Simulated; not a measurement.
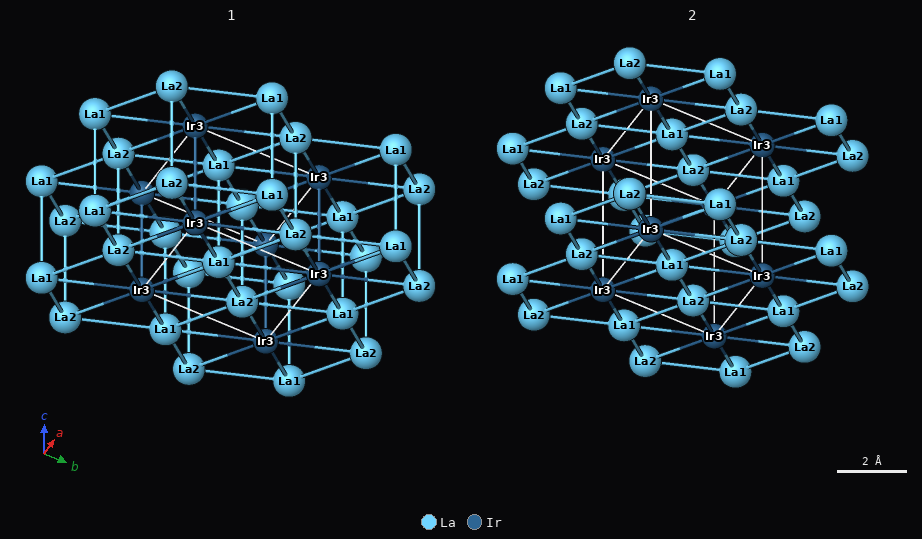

Two geometries of solid La₂Ir (a generated structure, set up in P6/mmm) (coarse preliminary run), drawn at one scale. One is the start of a relaxation, the other its converged end. The picture is a ball-and-stick view of the cell of the calculation, seen from a free direction.

Level of theory: DFT PBE, scalar-relativistic, plane waves, PAW. (plane-wave cutoff 420 eV; k-point mesh 6 × 6 × 4; occupations gaussian; smearing width 0.1 eV; no spin polarisation; cell and atoms relaxed; force threshold 0.04 eV/Å; at most 70 steps)

### Which geometry has the lower energy?

Structure 1 is the relaxed one. The atoms keep their places relative to the cell (all moves are under 0.005 Å). The drawn cell changes as follows: a = b 4.771 → 5.301 Å (+11.1 %), c 4.127 → 3.057 Å (−25.9 %); the volume changes by −8.5 %. Near-neighbour distances that change, for instance: Ir3–Ir3 4.127 → 3.057 Å, La1–La1 4.127 → 3.057 Å, La1–Ir3 2.755 → 3.061 Å, La1–La2 2.755 → 3.061 Å. The space group stays P6/mmm (No. 191). The energy falls by 752 meV per atom in 7 accepted moves (8 points after the start). All forces vanish by symmetry, so only the cell relaxes. Pressure: 19.81 GPa at the start and −0.08 GPa at the end. At 1 point the geometry stayed and the basis and grid were re-selected for the new cell (energy shift of 1.8 meV per atom at most each time).

Limits of the set-up: the k-point mesh may be coarse for a cell with partly filled bands.

Cost: the PBE cell relaxation behind this (3 atoms in its input) took 19 s on one thread of Intel Xeon 6975P-C (Granite Rapids), with a peak memory of 0.45 GiB. The command was `dft run input.yaml --threads 1 --pin off --max-ram 2048MiB --backend cpu --events-out ev --progress --plain --runs-dir out`. The host was shared with other jobs. The program was a development build.
